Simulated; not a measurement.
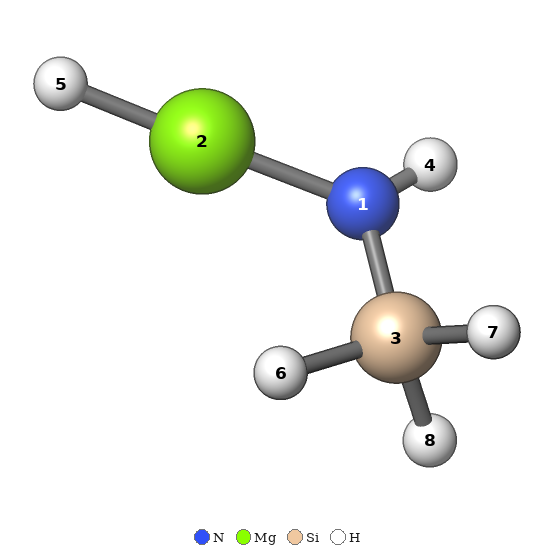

The atoms are numbered. Computed geometry: PBE0-D4/def2-TZVP optimisation. No frequency run is at hand to confirm it as a minimum.

Estimate the angles Mg2–N1–Si3, Mg2–N1–H4, Si3–N1–H4, N1–Mg2–H5, N1–Si3–H6, N1–Si3–H7, H6–Si3–H7, H7–Si3–H8.

```
     angle  degrees
Mg2–N1–Si3    117.4
 Mg2–N1–H4    126.0
 Si3–N1–H4    116.6
 N1–Mg2–H5    178.8
 N1–Si3–H6    104.4
 N1–Si3–H7    115.7
 H6–Si3–H7    107.1
 H7–Si3–H8    106.1
```

Time and hardware: a run of the PBE0-D4/def2-TZVP calculation behind this (8 atoms in its input) took 25 s of wall time on 2 threads of Arm Neoverse V2. The host was shared, and the program was a development build.
